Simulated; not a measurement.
# Which axis? Three views of CuF

CuF, orthorhombic, space group Cmcm (No. 63); a = 4.901 Å, b = 2.867 Å and c = 6.917 Å. This is the relaxed structure, by r²SCAN.

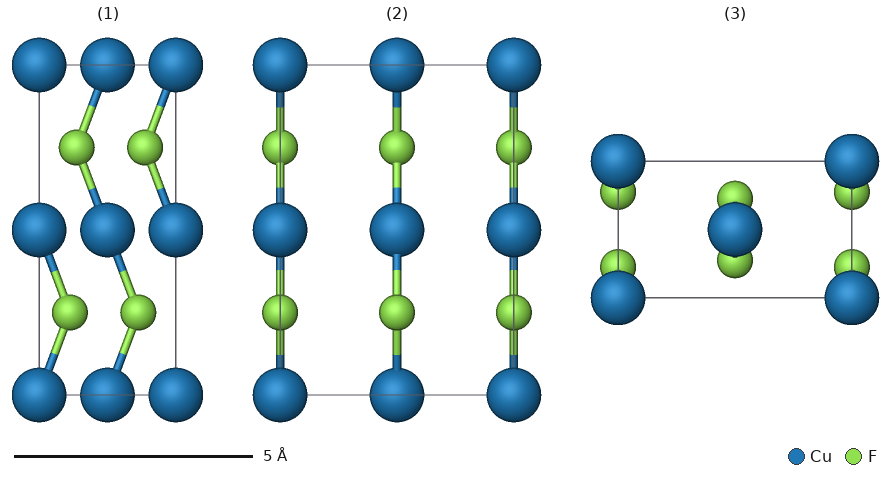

## Read from the plot

1. Panel (1) looks down which axis?
2. Panel (2) looks down which axis?
3. Panel (3) looks down which axis?

## Answers

1. Down a: its outline is spanned by b and c (2.87 by 6.92 Å), which the scale bar confirms.
2. Down b: its outline is spanned by a and c (4.90 by 6.92 Å), which the scale bar confirms.
3. Down c: its outline is spanned by a and b (4.90 by 2.87 Å), which the scale bar confirms.

Atoms that lie behind one another merge in such a view: the 21 balls drawn show at 13 places down a, 15 places down b and 11 places down c.

The structure was constructed for the calculation and doesn't come from an experiment.

The run (cell relaxation, r2SCAN, CuF, 4 atoms, k-mesh 10×10×4, cutoff 500 eV) took 10 s on 4 threads of Arm Neoverse V1, shared host.
